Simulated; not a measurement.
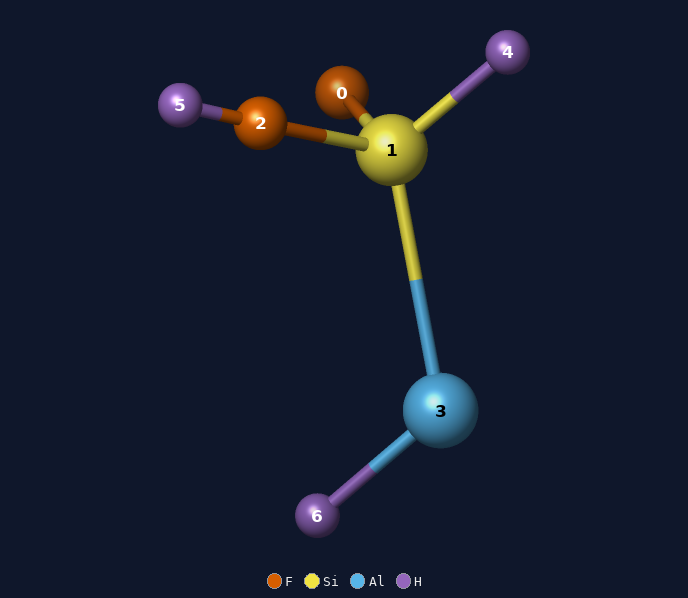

The structure as it stands in the input. Atoms are numbered from 0, in the order of the input.

Input:

```yaml
crystal:
  periodic: [false, false, false]
  atoms:
    - {symbol: F, position_ang: [-0.331303, -1.783341, 1.169888]}
    - {symbol: Si, position_ang: [0.608593, -0.696115, 0.463269]}
    - {symbol: F, position_ang: [1.430367, -1.470264, -0.672620]}
    - {symbol: Al, position_ang: [-0.806065, 1.047404, -0.592394]}
    - {symbol: H, position_ang: [1.608408, -0.292703, 1.487617]}
    - {symbol: H, position_ang: [1.839314, -1.990481, -1.297309]}
    - {symbol: H, position_ang: [-1.871660, 0.628208, -1.688206]}
basis:
  gaussian: {orbitals: def2-SVP}
hamiltonian: {xc: pbe, dispersion: d4}
relax: {f_tol: 0.03, max_steps: 250}
```

Command:

```sh
dft run in.yaml --threads 2 --pin off --events-out ev --progress --plain --max-ram 4352MiB
```

Result (its end):

```
859 factors; their error is unknown
mean field -19934.46728091 eV, -732.5781605061 hartree, gradient 2.3e-5 eV, S^2 0.000000; 1 other end points of the search recorded, 0 dependent functions left out
the calculation of the forces begins
reference -19934.46731781 eV, -732.5781618623 hartree; 24, 24 occupied and 55, 55 virtual orbitals, 859 factors
Total energy: -19934.60046899 eV, -732.5830550780 hartree
Atom 0 at     0.184158    -1.982012     0.449458 Å, force    -0.001368     0.023857    -0.006263 eV/Å
Atom 1 at     0.550903    -0.404235    -0.076553 Å, force     0.009855    -0.015225     0.004801 eV/Å
Atom 2 at     2.323926    -2.181848    -0.788572 Å, force     0.003097    -0.003085     0.002172 eV/Å
Atom 3 at    -1.515587     0.924527    -0.046202 Å, force    -0.001795     0.001413     0.013861 eV/Å
Atom 4 at     1.505243     0.091143     1.006737 Å, force    -0.012462    -0.005380    -0.008688 eV/Å
Atom 5 at     1.612488    -2.571626    -0.290844 Å, force     0.002924    -0.000207    -0.000546 eV/Å
Atom 6 at    -2.183477     1.566759    -1.383779 Å, force    -0.000252    -0.001373    -0.005336 eV/Å
Dipole moment:    -0.298652     0.174435     0.085478 e Å
```

The run behind this (7 atoms in its input) needed 25 s of wall time on 2 threads of Arm Neoverse V2. The host was shared, so the time is rough. The program was a development build.
